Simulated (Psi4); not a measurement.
**Single-point calculation, with input and output: MoNH₂S₂Cl**

MoNH₂S₂Cl, SMILES [NH2][Mo](=[S])(=[S])[Cl], computed with wB97M-V/def2-TZVPP, RKS, core potentials def2 (Psi4 1.11).

The geometry comes from this level: own PBE0/def2-TZVP.

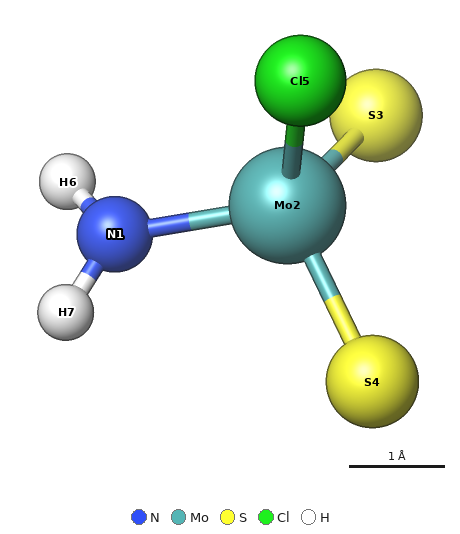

The structure as given in the input (ball-and-stick view, seen at a tilt; atoms are numbered from 1 in the order of the input). Sticks mark near contacts.

### Summary

- outcome: converged
- total energy: −1380.802179 hartree
- basis functions: 241
- HOMO: −9.42 eV
- LUMO: −1.41 eV
- dipole moment: 3.38 D
- hardware: 2 threads of AMD EPYC (Zen 3), 128 GiB of memory available, shared host
- wall time: 94 s (CPU time 5.7 min)
- peak memory: 2.4 GiB

### The input (job.py)
```python
import psi4

psi4.set_memory('3300 MB')
psi4.set_num_threads(2)
psi4.set_output_file('psi4.out', False)

with open('clh2mons2.xyz') as f:
    atoms = ''.join(f.readlines()[2:])
molecule = psi4.geometry('0 1\n' + atoms + 'symmetry c1')

psi4.set_options({
    'basis': 'def2-TZVPP',
    'scf_type': 'df',
    'dft_radial_points': 99,
    'dft_spherical_points': 590,
    'dft_vv10_postscf': True,
})

e, wfn = psi4.energy('WB97M-V', molecule=molecule, return_wfn=True)
print(f'WB97M-V energy: {e:.10f} Eh')
```

### File clh2mons2.xyz
```
7
ClH2MoNS2
N     -0.665320     0.984280    -0.186390
Mo     0.376260    -0.572110     0.123510
S      2.326580    -0.198450    -0.542950
S     -0.481700    -2.156950    -0.943590
Cl     0.409480    -1.063030     2.322510
H     -0.269280     1.911260    -0.251550
H     -1.634150     0.961780    -0.470750
```

Run as:
```bash
python job.py
```

### Log
```
Psi4 1.11 release

   => Loading Basis Set <=

    Name: DEF2-TZVPP
    Role: ORBITAL
    Keyword: BASIS

    !!!  WARNING: ECP capability is in beta. Please check occupations closely.  !!!

         ---------------------------------------------------------
                                   SCF
                              RKS Reference
                        2 Threads,   3147 MiB Core
         ---------------------------------------------------------

  ==> Geometry <==

    Molecular point group: c1
    Full point group: C1

    Geometry (in Angstrom), charge = 0, multiplicity = 1:

       Center              X                  Y                   Z               Mass
    ------------   -----------------  -----------------  -----------------  -----------------
         N           -1.130026140840     1.697567921556    -0.385800977475    14.003074004430
         MO          -0.088446140840     0.141177921556    -0.075900977475    97.905404820000
         S            1.861873859160     0.514837921556    -0.742360977475    31.972071174400
         S           -0.946406140840    -1.443662078444    -1.143000977475    31.972071174400
         CL          -0.055226140840    -0.349742078444     2.123099022525    34.968852682000
         H           -0.733986140840     2.624547921556    -0.450960977475     1.007825032230
         H           -2.098856140840     1.675067921556    -0.670160977475     1.007825032230

  Running in c1 symmetry.

  Rotational constants: A =      0.05731  B =      0.05209  C =      0.04090 [cm^-1]
  Rotational constants: A =   1718.09070  B =   1561.66116  C =   1226.03057 [MHz]
  Nuclear repulsion =  398.726998907429675

  Charge       = 0
  Multiplicity = 1
  Electrons    = 72
  Nalpha       = 36
  Nbeta        = 36

  ==> Algorithm <==

  SCF Algorithm Type is DF.
  DIIS enabled.
  MOM disabled.
  Fractional occupation disabled.
  Guess Type is SAD.
  Energy threshold   = 1.00e-06
  Density threshold  = 1.00e-06
  Integral threshold = 1.00e-12

  ==> Primary Basis <==

  Basis Set: DEF2-TZVPP
    Blend: DEF2-TZVPP
    Number of shells: 81
    Number of basis functions: 241
    Number of Cartesian functions: 281
    Spherical Harmonics?: true
    Max angular momentum: 4

  Core potential: DEF2-TZVPP
    Number of shells: 4
    Number of ECP primitives: 14
    Number of ECP core electrons: 28
    Max angular momentum: 3

  ==> DFT Potential <==

   => LibXC <=

    Version 7.1.2

   => Composite Functional: WB97M-V <=

    wB97M-V Hyb-GGA Exchange-Correlation Functional

    Deriv               =              1
    GGA                 =           TRUE
    Meta                =           TRUE

    Exchange Hybrid     =           TRUE
    MP2 Hybrid          =          FALSE

   => Exchange-Correlation Functionals <=

    1.0000   wB97M-V exchange-correlation functional

   => Exact (HF) Exchange <=

    0.8500            HF,LR [omega = 0.3000]
    0.1500               HF

   => LibXC Density Thresholds  <==

    XC_HYB_MGGA_XC_WB97M_V:  1.00E-13

   => VV10 Non-Local Parameters <=

    VV10 B              =     6.0000E+00
    VV10 C              =     1.0000E-02

   => Molecular Quadrature <=

    Radial Scheme          =       TREUTLER
    Pruning Scheme         =           NONE
    Nuclear Scheme         =       TREUTLER

    Blocking Scheme        =         OCTREE
    BS radius alpha        =              1
    Pruning alpha          =              1
    Radial Points          =             99
    Spherical Points       =            590
    Total Points           =         389220
    Total Blocks           =           2918
    Max Points             =            256
    Max Functions          =            211
    Weights Tolerance      =       1.00E-15

   => Loading Basis Set <=

    Name: (DEF2-TZVPP AUX)
    Role: JKFIT
    Keyword: DF_BASIS_SCF

  ==> Integral Setup <==

  DFHelper Memory: AOs need 0.919 GiB; user supplied 0.919 GiB.
  SCF_SUBTYPE=INCORE selected. In-core MEM_DF algorithm will be used.
  Using in-core AOs.

  ==> MemDFJK: Density-Fitted J/K Matrices <==

    J tasked:                   Yes
    K tasked:                   Yes
    wK tasked:                  Yes
    Omega:                3.000E-01
    Memory [MiB]:               941
    Algorithm:                 Core
    Schwarz Cutoff:           1E-12
    Mask sparsity (%):       8.0818
    Fitting Condition:        1E-10

   => Auxiliary Basis Set <=

  Basis Set: (DEF2-TZVPP AUX)
    Blend: DEF2-UNIVERSAL-JKFIT
    Number of shells: 200
    Number of basis functions: 752
    Number of Cartesian functions: 982
    Spherical Harmonics?: true
    Max angular momentum: 6

  Cached 25.0% of DFT collocation blocks in 1.082 [GiB].

  Minimum eigenvalue in the overlap matrix is 7.7033947832E-04.
  Reciprocal condition number of the overlap matrix is 1.1523725876E-04.
    Using symmetric orthogonalization.

  ==> Pre-Iterations <==

  SCF Guess: Superposition of Atomic Densities via on-the-fly atomic UHF (no occupation information).

   -------------------------
    Irrep   Nso     Nmo
   -------------------------
     A        241     241
   -------------------------
    Total     241     241
   -------------------------

  VV10: post-SCF option active

  ==> Iterations <==

                           Total Energy        Delta E     RMS |[F,P]|

   @DF-RKS iter SAD: -1380.17202707528486   -1.38017e+03   0.00000e+00
   @DF-RKS iter   1: -1380.39913917599347   -2.27112e-01   5.23735e-03 DIIS/ADIIS
   @DF-RKS iter   2: -1376.79655497257227    3.60258e+00   1.39224e-02 DIIS/ADIIS
   @DF-RKS iter   3: -1381.04809841236056   -4.25154e+00   1.28899e-03 DIIS/ADIIS
   @DF-RKS iter   4: -1381.06678623104494   -1.86878e-02   7.65460e-04 DIIS/ADIIS
   @DF-RKS iter   5: -1381.08221781873385   -1.54316e-02   1.89315e-04 DIIS/ADIIS
   @DF-RKS iter   6: -1381.08364691978045   -1.42910e-03   5.53144e-05 DIIS
   @DF-RKS iter   7: -1381.08415691097184   -5.09991e-04   2.74258e-05 DIIS
   @DF-RKS iter   8: -1381.08427306732438   -1.16156e-04   1.20709e-05 DIIS
   @DF-RKS iter   9: -1381.08429329910541   -2.02318e-05   5.22554e-06 DIIS
   @DF-RKS iter  10: -1381.08429583526640   -2.53616e-06   2.85940e-06 DIIS
   @DF-RKS iter  11: -1381.08429679325491   -9.57989e-07   1.29169e-06 DIIS
   @DF-RKS iter  12: -1381.08429706553625   -2.72281e-07   4.92839e-07 DIIS
  Energy and wave function converged.

  ==> Computing Non-Self-Consistent VV10 Energy Correction <==

  ==> Post-Iterations <==

   Electrons on quadrature grid:
      Ntotal   =   71.9999989219 ; deviation = -1.078e-06

    Orbital Energies [Eh]
    ---------------------

    Doubly Occupied:

       1A   -101.871163     2A    -89.197097     3A    -89.196727
       4A    -14.546470     5A     -9.644716     6A     -8.127238
       7A     -8.126873     8A     -7.345802     9A     -7.342959
      10A     -7.342598    11A     -6.034346    12A     -6.033973
      13A     -6.033543    14A     -6.033178    15A     -6.032046
      16A     -6.031690    17A     -2.810076    18A     -1.803662
      19A     -1.801081    20A     -1.800912    21A     -1.002014
      22A     -0.933985    23A     -0.811559    24A     -0.798147
      25A     -0.647431    26A     -0.565536    27A     -0.500611
      28A     -0.480223    29A     -0.476974    30A     -0.455060
      31A     -0.444506    32A     -0.427963    33A     -0.403307
      34A     -0.395212    35A     -0.370892    36A     -0.346228

    Virtual:

      37A     -0.051769    38A     -0.038429    39A     -0.003002
      40A     -0.002299    41A      0.012873    42A      0.044848
      43A      0.072959    44A      0.077715    45A      0.081184
      46A      0.150151    47A      0.156601    48A      0.250985
      49A      0.258351    50A      0.260120    51A      0.291013
      52A      0.298653    53A      0.299812    54A      0.310799
      55A      0.345772    56A      0.347672    57A      0.370461
      58A      0.376625    59A      0.378960    60A      0.380332
      61A      0.383203    62A      0.385535    63A      0.406348
      64A      0.451422    65A      0.455731    66A      0.464304
      67A      0.467951    68A      0.469685    69A      0.486213
      70A      0.499908    71A      0.502674    72A      0.522685
      73A      0.528860    74A      0.531400    75A      0.553514
      76A      0.559019    77A      0.565811    78A      0.596580
      79A      0.620085    80A      0.628578    81A      0.677227
      82A      0.683412    83A      0.714548    84A      0.768336
      85A      0.775350    86A      0.784330    87A      0.892604
      88A      0.926752    89A      0.945477    90A      0.972058
      91A      0.983578    92A      1.025371    93A      1.051915
      94A      1.061607    95A      1.077933    96A      1.083443
      97A      1.095152    98A      1.106295    99A      1.130322
     100A      1.230287   101A      1.233571   102A      1.263094
     103A      1.295146   104A      1.324211   105A      1.351855
     106A      1.360568   107A      1.409226   108A      1.430890
     109A      1.495869   110A      1.538120   111A      1.546752
     112A      1.549873   113A      1.563065   114A      1.571732
     115A      1.578615   116A      1.590483   117A      1.606160
     118A      1.613871   119A      1.620209   120A      1.656807
     121A      1.698192   122A      1.713249   123A      1.729744
     124A      1.730136   125A      1.733761   126A      1.739862
     127A      1.749877   128A      1.759597   129A      1.767227
     130A      1.787945   131A      1.820493   132A      1.831899
     133A      1.845587   134A      1.882861   135A      1.887427
     136A      1.899928   137A      1.911699   138A      1.924025
     139A      1.928358   140A      1.951147   141A      1.962433
     142A      1.984559   143A      2.019143   144A      2.027399
     145A      2.049908   146A      2.116879   147A      2.134719
     148A      2.168737   149A      2.173806   150A      2.206362
     151A      2.214446   152A      2.234383   153A      2.236772
     154A      2.254729   155A      2.270513   156A      2.339457
     157A      2.344742   158A      2.373290   159A      2.381307
     160A      2.419713   161A      2.457429   162A      2.549169
     163A      2.602879   164A      2.646411   165A      2.661112
     166A      2.671082   167A      2.749183   168A      2.830972
     169A      2.836696   170A      2.893938   171A      2.931836
     172A      2.951384   173A      2.973957   174A      2.992824
     175A      3.024365   176A      3.039368   177A      3.132273
     178A      3.147668   179A      3.224590   180A      3.240602
     181A      3.276715   182A      3.302097   183A      3.341153
     184A      3.380060   185A      3.574554   186A      3.589847
     187A      3.664741   188A      3.665975   189A      3.742373
     190A      3.805861   191A      3.921615   192A      3.983993
     193A      3.996748   194A      4.097956   195A      4.230527
     196A      4.301496   197A      4.461679   198A      4.499216
     199A      4.620684   200A      4.763677   201A      4.832989
     202A      4.908402   203A      5.071995   204A      5.501383
     205A      5.538048   206A      5.629062   207A      5.697830
     208A      5.720913   209A      6.034999   210A      6.472032
     211A      6.487491   212A      6.789570   213A      6.809144
     214A      6.820732   215A      6.834750   216A      6.889647
     217A      6.908233   218A      6.937232   219A      6.951061
     220A      7.004254   221A      7.030583   222A      8.181595
     223A      8.185644   224A      8.282270   225A      8.286492
     226A      8.308827   227A      9.022317   228A      9.043668
     229A      9.044240   230A      9.066349   231A      9.404181
     232A      9.430425   233A     10.913794   234A     10.916107
     235A     11.210616   236A     18.828295   237A     18.872682
     238A     24.719308   239A     25.412227   240A     32.808481
     241A     85.656930

    Final Occupation by Irrep:
              A
    DOCC [    36 ]
    NA   [    36 ]
    NB   [    36 ]

  @DF-RKS Final Energy: -1380.80217926452451

   => Energetics <=

    Nuclear Repulsion Energy =            398.7269989074296745
    One-Electron Energy =               -2722.2291211753904463
    Two-Electron Energy =                1014.1897045502201991
    DFT Exchange-Correlation Energy =     -71.7721192594789557
    Empirical Dispersion Energy =           0.0000000000000000
    VV10 Nonlocal Energy =                  0.2823577126949999
    Total Energy =                      -1380.8021792645245114

Computation Completed

Properties will be evaluated at   0.000000,   0.000000,   0.000000 [a0]

Properties computed using the SCF density matrix

 Multipole Moments:

 ------------------------------------------------------------------------------------
     Multipole            Electronic (a.u.)      Nuclear  (a.u.)        Total (a.u.)
 ------------------------------------------------------------------------------------

 L = 1.  Multiply by 2.5417464519 to convert [e a0] to [Debye]
 Dipole X            :         -3.9648303            3.2642522           -0.7005781
 Dipole Y            :          6.0765716           -5.0034650            1.0731066
 Dipole Z            :         -2.3234196            1.9701333           -0.3532864
 Magnitude           :                                                    1.3293527

 ------------------------------------------------------------------------------------

	total time  =         92 seconds =       1.53 minutes
```

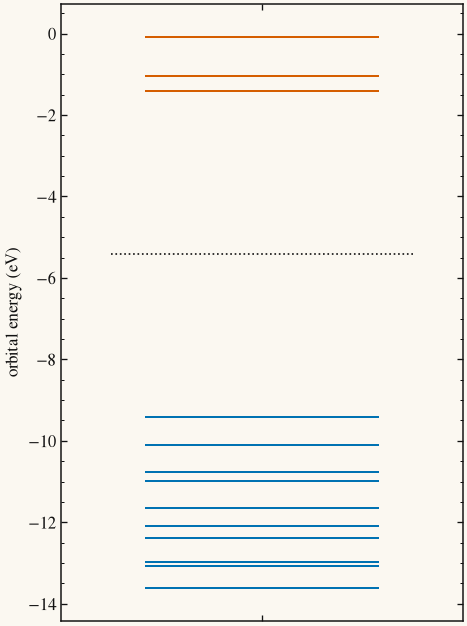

Orbital energies near the frontier; the dotted line parts filled from empty levels, and levels within 0.02 eV of each other stand side by side. Highest filled −9.42 eV, lowest empty −1.41 eV, 8.01 eV apart.
